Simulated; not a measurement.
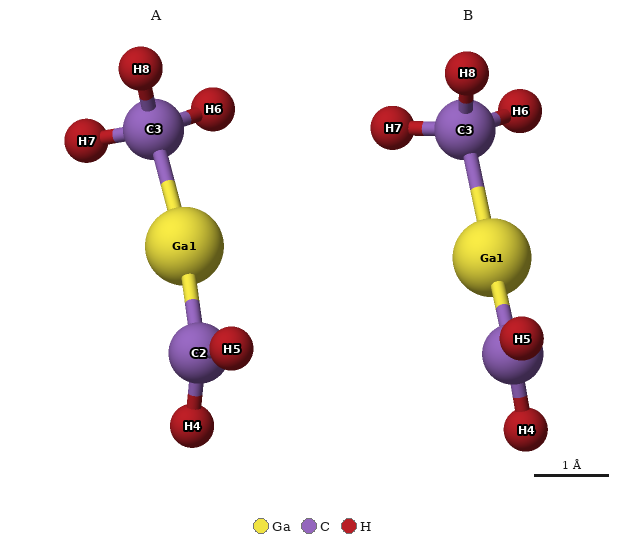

Two geometries of C2H5Ga, drawn at one scale. One is the start of a relaxation, the other its converged end. Style: ball-and-stick. Shown from a free direction.

The calculation used RKS PBE0-D4/def2-TZVP. (force threshold 0.005 eV/Å; at most 200 steps)

### Which one is relaxed?

Structure A is the relaxed one. It is one of the separated products of a reaction. H5 moves most after the best rigid fit: 0.33 Å. By element the largest moves are H 0.33 Å, Ga 0.28 Å, C 0.05 Å. Among the contacts that change: Ga1–C2 1.797 → 1.779 Å, Ga1–C3 1.946 → 1.932 Å. Among the angles between lasting bonds that change: C2–Ga1–C3 161.8° → 173.5°. After 20 accepted moves (25 points after the start) the energy has fallen by 2.71 kcal/mol. Largest force component: 0.71 eV/Å at the start, 0.0033 eV/Å at the end. The line search rejected the trial steps at points 2, 4, 16, 18, 20 of the run, counted from 0. The forces were under the threshold at step 14 (counted from 0), but the run went on from there.

Time and hardware: the PBE0-D4/def2-TZVP relaxation behind this (8 atoms in its input) needed 22 s (wall time) on 8 threads of Arm Neoverse V1. Launch command: `dft run in.yaml --threads 8 --pin off --events-out ev --progress --plain --max-ram 19148MiB`. The host was shared, and the program was a development build.
